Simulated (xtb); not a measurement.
# GFN2-xTB run of C2H6BFSe (SMILES C[Se]CBF)

What is the vertical singlet–triplet gap of C2H6BFSe at GFN2-xTB? 

The calculation is run with xtb 6.7.1.

16 further runs of the same task are left out: 16 set aside as unsound or not needed.

## (1) The molecule

C2H6BFSe: 11 atoms, total charge 0, spin state singlet. As SMILES, `C[Se]CBF`. The shape comes from GFN2-xTB, which is rough for such elements, and wasn't checked as a minimum. This is one conformer, not always the lowest.

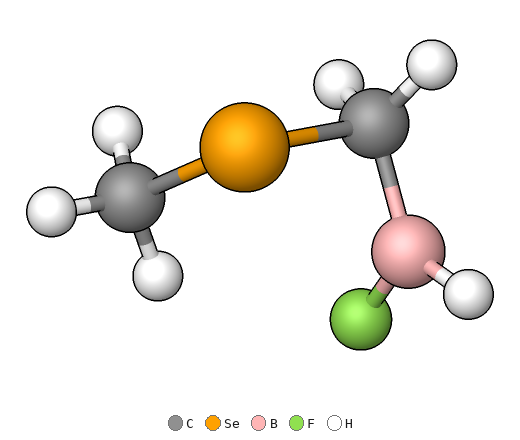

Viewed from a chosen angle; carbon grey, selenium orange, boron pink, fluorine green, hydrogen white.

## (2) Energy and gradient at GFN2-xTB

Contents of detailed.inp:

```
$chrg 0
$spin 0
$end
```

Contents of geom.xyz:

```xyz
11

C     -1.496720     0.395830     0.854170
Se     0.065280    -0.714610     1.243180
C      1.351810     0.122580    -0.034270
B      0.836340    -0.689680    -1.262270
F     -0.153900    -0.193980    -1.988340
H     -2.295970     0.069850     1.514350
H     -1.252510     1.436670     1.050840
H     -1.789790     0.259500    -0.182310
H      2.343420    -0.115600     0.339980
H      1.181200     1.196120     0.001650
H      1.210840    -1.766690    -1.536990
```

Started as:

```bash
$ xtb geom.xyz --input detailed.inp --json --gfn 2 --grad > geom.out 2> xtb.err
```

Standard output:

```text
* xtb version 6.7.1
[...]
          :  # basis functions                  32          :
[...]
          :  # electrons                        30          :
[...]
          :  Hamiltonian                  GFN2-xTB          :
[...]
          :  net charge                          0          :
          :  unpaired electrons                  0          :
[...]
   *** convergence criteria satisfied after 13 iterations ***
[...]
         ::                     SUMMARY                     ::
         :::::::::::::::::::::::::::::::::::::::::::::::::::::
         :: total energy             -16.512821046383 Eh    ::
         :: gradient norm              0.000984498747 Eh/a0 ::
         :: HOMO-LUMO gap              3.469131921097 eV    ::
         ::.................................................::
         :: SCC energy               -16.647327965060 Eh    ::
         :: -> isotropic ES            0.037300794531 Eh    ::
         :: -> anisotropic ES          0.000547044697 Eh    ::
         :: -> anisotropic XC          0.003856052992 Eh    ::
         :: -> dispersion             -0.006292311427 Eh    ::
         :: repulsion energy           0.134506918678 Eh    ::
         :: add. restraining           0.000000000000 Eh    ::
         :: total charge              -0.000000000000 e     ::
         :::::::::::::::::::::::::::::::::::::::::::::::::::::
[...]
        15        2.0000           -0.3668307              -9.9820 (HOMO)
        16                         -0.2393425              -6.5128 (LUMO)
[...]
     #   Z          covCN         q      C6AA      α(0)
     1   6 C        3.742    -0.079    22.091     6.705
     2  34 Se       2.193    -0.122   239.872    26.987
     3   6 C        3.711    -0.119    22.925     6.842
     4   5 B        2.827     0.369    16.028     6.687
     5   9 F        0.722    -0.278    12.084     4.105
     6   1 H        0.925     0.068     2.110     2.272
     7   1 H        0.925     0.065     2.141     2.288
     8   1 H        0.925     0.074     2.040     2.234
     9   1 H        0.925     0.053     2.282     2.362
    10   1 H        0.925     0.058     2.219     2.330
    11   1 H        0.938    -0.089     5.174     3.556
[...]
molecular dipole:
                 x           y           z       tot (Debye)
 q only:        0.033       0.337       0.346
   full:       -0.022       0.634       0.045       1.616
molecular quadrupole (traceless):
[...]
          | TOTAL ENERGY              -16.512821046383 Eh   |
          | GRADIENT NORM               0.000984498747 Eh/α |
          | HOMO-LUMO GAP               3.469131921097 eV   |
           -------------------------------------------------
[...]
```

Standard error:

```text
normal termination of xtb
```

It took 0.042 s on 1 thread of Intel Xeon Platinum 8259CL at 2.50GHz (Skylake/Cascade Lake), shared host.

## (3) The triplet

Contents of in.coord:

```
$coord angs
    -1.4967200     0.3958300     0.8541700  C
     0.0652800    -0.7146100     1.2431800  Se
     1.3518100     0.1225800    -0.0342700  C
     0.8363400    -0.6896800    -1.2622700  B
    -0.1539000    -0.1939800    -1.9883400  F
    -2.2959700     0.0698500     1.5143500  H
    -1.2525100     1.4366700     1.0508400  H
    -1.7897900     0.2595000    -0.1823100  H
     2.3434200    -0.1156000     0.3399800  H
     1.1812000     1.1961200     0.0016500  H
     1.2108400    -1.7666900    -1.5369900  H
$end
```

Started as:

```bash
$ xtb in.coord -u 2 --gfn 2 --grad > xtb.out
```

Standard output:

```text
* xtb version 6.7.1
[...]
          :  # basis functions                  32          :
[...]
          :  # electrons                        30          :
[...]
          :  Hamiltonian                  GFN2-xTB          :
[...]
          :  net charge                          0          :
          :  unpaired electrons                  2          :
[...]
   *** convergence criteria satisfied after 15 iterations ***
[...]
         ::                     SUMMARY                     ::
         :::::::::::::::::::::::::::::::::::::::::::::::::::::
         :: total energy             -16.370517764342 Eh    ::
         :: gradient norm              0.108594890161 Eh/a0 ::
         :: HOMO-LUMO gap              1.309992721068 eV    ::
         ::.................................................::
         :: SCC energy               -16.505024683020 Eh    ::
         :: -> isotropic ES            0.040484090623 Eh    ::
         :: -> anisotropic ES         -0.001919897408 Eh    ::
         :: -> anisotropic XC          0.002840877902 Eh    ::
         :: -> dispersion             -0.006385911786 Eh    ::
         :: repulsion energy           0.134506918678 Eh    ::
         :: add. restraining           0.000000000000 Eh    ::
         :: total charge              -0.000000000000 e     ::
         :::::::::::::::::::::::::::::::::::::::::::::::::::::
[...]
        16        1.0000           -0.2350413              -6.3958 (HOMO)
        17                         -0.1869000              -5.0858 (LUMO)
[...]
     #   Z          covCN         q      C6AA      α(0)
     1   6 C        3.742    -0.106    22.594     6.781
     2  34 Se       2.193     0.010   235.398    26.734
     3   6 C        3.711    -0.131    23.169     6.879
     4   5 B        2.827     0.325    16.579     6.801
     5   9 F        0.722    -0.299    12.314     4.144
     6   1 H        0.925     0.067     2.122     2.278
     7   1 H        0.925     0.062     2.180     2.309
     8   1 H        0.925     0.075     2.027     2.227
     9   1 H        0.925     0.050     2.317     2.380
    10   1 H        0.925     0.052     2.296     2.370
    11   1 H        0.938    -0.105     5.735     3.744
[...]
molecular dipole:
                 x           y           z       tot (Debye)
 q only:       -0.028       0.234       0.834
   full:       -0.103       0.805       0.297       2.195
molecular quadrupole (traceless):
[...]
          | TOTAL ENERGY              -16.370517764342 Eh   |
          | GRADIENT NORM               0.108594890161 Eh/α |
          | HOMO-LUMO GAP               1.309992721068 eV   |
           -------------------------------------------------
[...]
```

Standard error:

```text
normal termination of xtb
```

Wall time 0.042 s (1 thread of Intel Xeon Platinum 8259CL at 2.50GHz (Skylake/Cascade Lake), shared host).

## (4) Outcome

Level: GFN2-xTB.

```
                                        quantity          value
                           singlet: total energy   -16.51282 Eh
                          singlet: dipole moment         1.62 D
                            singlet: HOMO energy       -9.98 eV
                            singlet: LUMO energy       -6.51 eV
                          singlet: HOMO–LUMO gap        3.47 eV
                      singlet: dispersion energy  -16.52 kJ/mol
               singlet: largest force on an atom     0.027 eV/Å
         singlet: mean polarisability (D4 model)     66.4 bohr³
                           triplet: total energy   -16.37052 Eh
                          triplet: dipole moment         2.19 D
            triplet: HOMO energy (partly filled)       -6.40 eV
                            triplet: LUMO energy       -5.09 eV
                      triplet: dispersion energy  -16.77 kJ/mol
               triplet: largest force on an atom     4.762 eV/Å
         triplet: mean polarisability (D4 model)     66.6 bohr³
vertical energy of the triplet above the singlet       3.872 eV
```

**Reading.** The method runs without spin polarisation, so open shells lack the exchange term that lowers high spin: such gaps come out too high and can have the wrong sign. At this shape the triplet lies 3.87 eV (89 kcal/mol) above the singlet. Mulliken charges (singlet) run from -0.28 on F5 to +0.37 on B4.
